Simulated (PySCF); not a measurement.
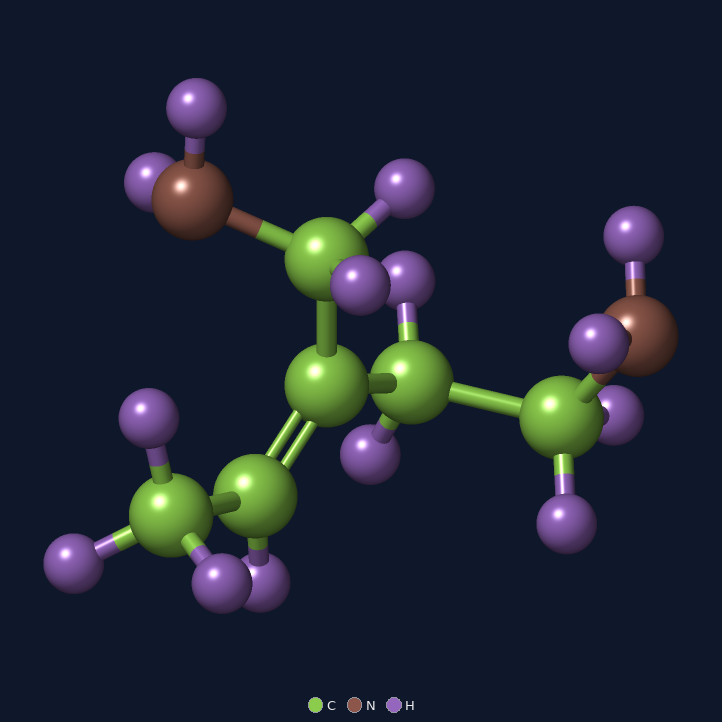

Source: calculation with PySCF.

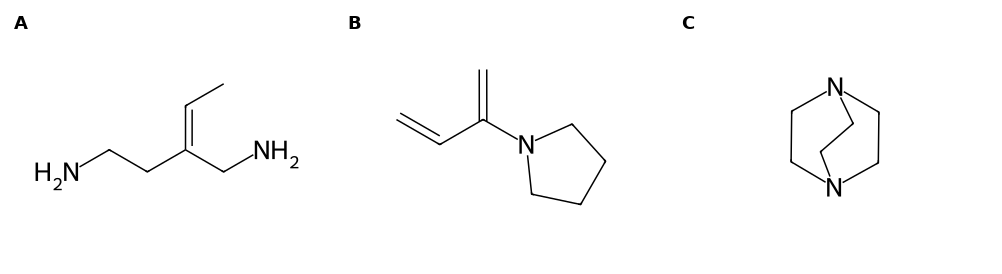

### The first picture shows one of the molecules drawn in the second. Which?

A, `C/C=C(\CN)CCN`.

Cost: 3 timed runs behind this (inputs of 20 to 22 atoms) took 2.5 to 6.1 min of wall time each, on one thread (processor not recorded).
